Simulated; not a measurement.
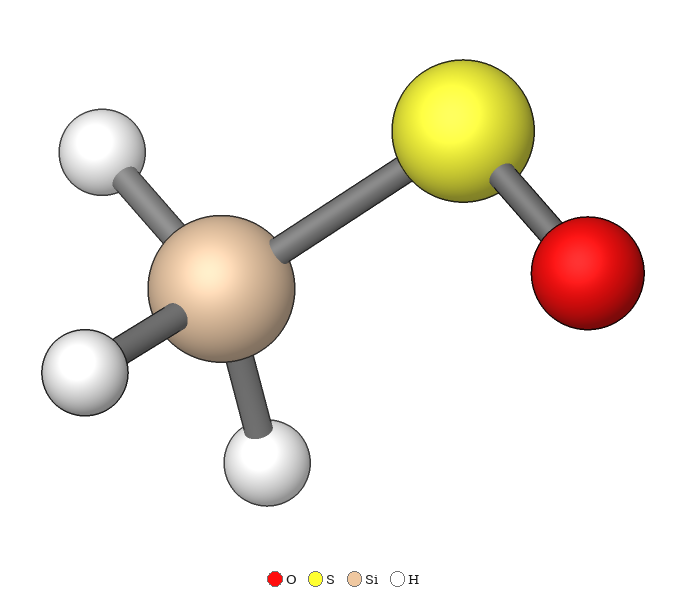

The species has charge −1 and is a spin singlet. Computed geometry: PBE0-D4/def2-TZVPD optimisation. No frequency run is at hand to confirm it as a minimum. Properties computed with RHF-CCSD(T), frozen core/def2-TZVPPD.

Estimate the T1 diagnostic.

Answer. 0.019.

Time and hardware: the CCSD(T)/def2-TZVPPD run behind this (6 atoms in its input) took 31 s of wall time on 2 threads of Intel Xeon Platinum 8175M. The host was shared, and the program was a development build.
